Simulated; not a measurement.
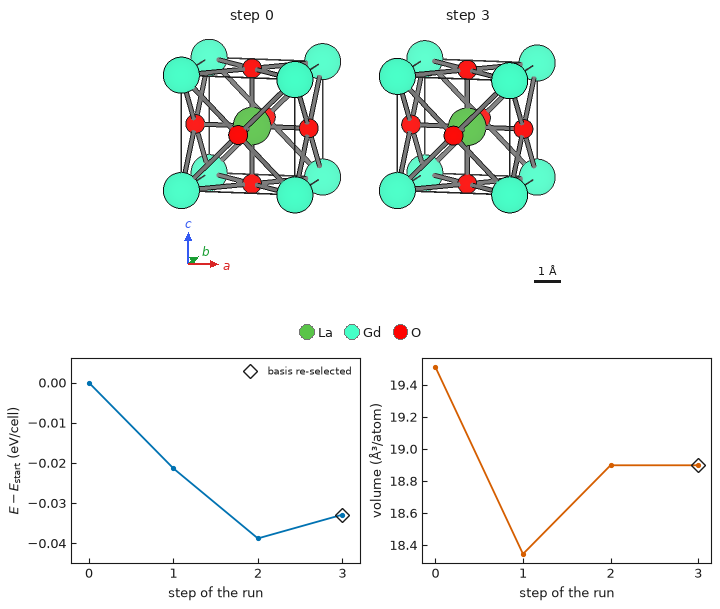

First and last geometry of a relaxation of a crystal of LaGdO3 (a generated structure, set up in Pm-3m) (coarse preliminary run), with the history of the run. The picture is a ball-and-stick view of the cell of the calculation, seen slightly off an axis.

Method: DFT PBE, scalar-relativistic, plane waves, PAW. (plane-wave cutoff 420 eV; k-point mesh 4 × 4 × 4; occupations gaussian; smearing width 0.1 eV; collinear spin; cell and atoms relaxed; force threshold 0.04 eV/Å; at most 70 steps)

Q: Did the run converge, and what did it change?

A: It converged. No atom moves by more than 0.005 Å relative to the cell. The drawn cell changes as follows: a = b = c 4.603 → 4.555 Å (−1.1 %); the volume changes by −3.1 %. Some distances before and after: Gd–O 3.255 → 3.221 Å, La–O 2.302 → 2.277 Å. The space group stays Pm-3m (No. 221). After 2 accepted moves (3 points after the start) the energy has fallen by 32.9 meV per cell of the calculation. All forces vanish by symmetry, so only the cell relaxes. The pressure goes from −3.11 to −0.25 GPa. At 1 point the geometry stayed and the basis and grid were re-selected for the new cell (energy shift of 5.9 meV per cell of the calculation at most each time). The run may lie on a higher electronic state than the lowest, so the end point isn't shown to be the ground-state structure. The run took 29 s on 1 thread of Intel(R) Xeon(R) 6975P-C (Granite Rapids) (shared host), peak memory 0.54 GiB.

```tsv
step	E − E(0), meV/atom	pressure, GPa	volume, Å³/atom	note
0	0.00	-3.11	19.511	
1	-4.27	2.99	18.345	
2	-7.76	-0.13	18.898	
3	-6.57	-0.25	18.898	same geometry, new basis
```
